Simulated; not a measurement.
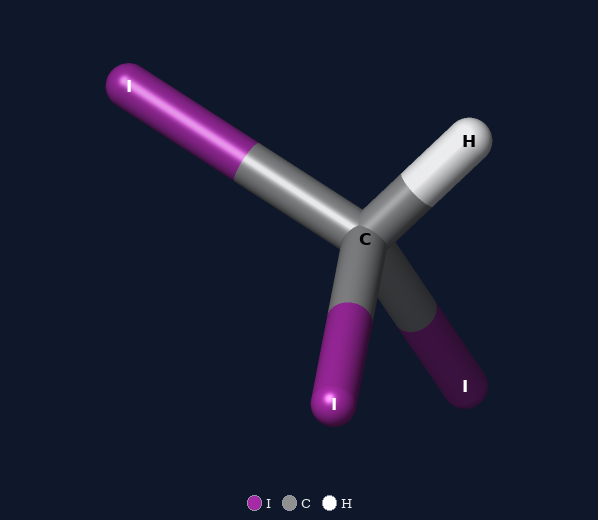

Starting geometry of the run.

The calculation was set up as follows.

```yaml
crystal:
  periodic: [false, false, false]
  atoms:
    - {symbol: I, position_ang: [-0.690204, 1.377791, 1.419992]}
    - {symbol: C, position_ang: [0.062287, 0.080123, -0.090838]}
    - {symbol: I, position_ang: [1.554310, -1.251553, 0.639411]}
    - {symbol: I, position_ang: [-1.484149, -0.923943, -1.155334]}
    - {symbol: H, position_ang: [0.557745, 0.717583, -0.813232]}
basis:
  gaussian: {orbitals: def2-SVP}
hamiltonian: {xc: {name: PBE}}
md: {timestep: 1 fs, n_steps: 50, ensemble: nve, temperature: 700, initial_velocities: maxwell_boltzmann, seed: 975}
```

Command:

```sh
dft run in.yaml --threads 4 --pin off --events-out ev --progress --plain --max-ram 10444MiB
```

Result (its end):

```
mean field -25351.79867673 eV, -931.6614173034 hartree, gradient 2.2e-5 eV, S^2 0.000000; 1 other end points of the search recorded, 0 dependent functions left out
the calculation of the forces begins
reference -25351.79870736 eV, -931.6614184290 hartree; 41, 41 occupied and 56, 56 virtual orbitals, 1164 factors
md step    50: t =    50.00 fs  T =   272.6 K  F+E_penalty+E_count = -25351.79867673 eV  E_kin = 0.105724 eV  conserved = -25351.69295228 eV  (28 SCF iters)
Total energy: -25351.79870736 eV, -931.6614184290 hartree
Atom 0 at    -0.765387     1.535793     1.508780 Å, force     0.543380    -0.964561    -0.883777 eV/Å
Atom 1 at     0.073144     0.031633    -0.112317 Å, force     0.580683     1.241298    -0.336632 eV/Å
Atom 2 at     1.635603    -1.355928     0.602294 Å, force    -0.483308     0.514169    -0.042986 eV/Å
Atom 3 at    -1.491592    -0.973195    -1.204598 Å, force     0.057796     0.127733     0.162729 eV/Å
Atom 4 at     0.596090     0.744477    -0.860303 Å, force    -0.698551    -0.918639     1.100666 eV/Å
Dipole moment:     0.071897    -0.031036    -0.177634 e Å
```

Self-consistency was reached.

Time and hardware: the run behind this (5 atoms in its input) needed 55 s of wall time on 4 threads of Arm Neoverse V1. The host was shared with other jobs. The program was a development build.
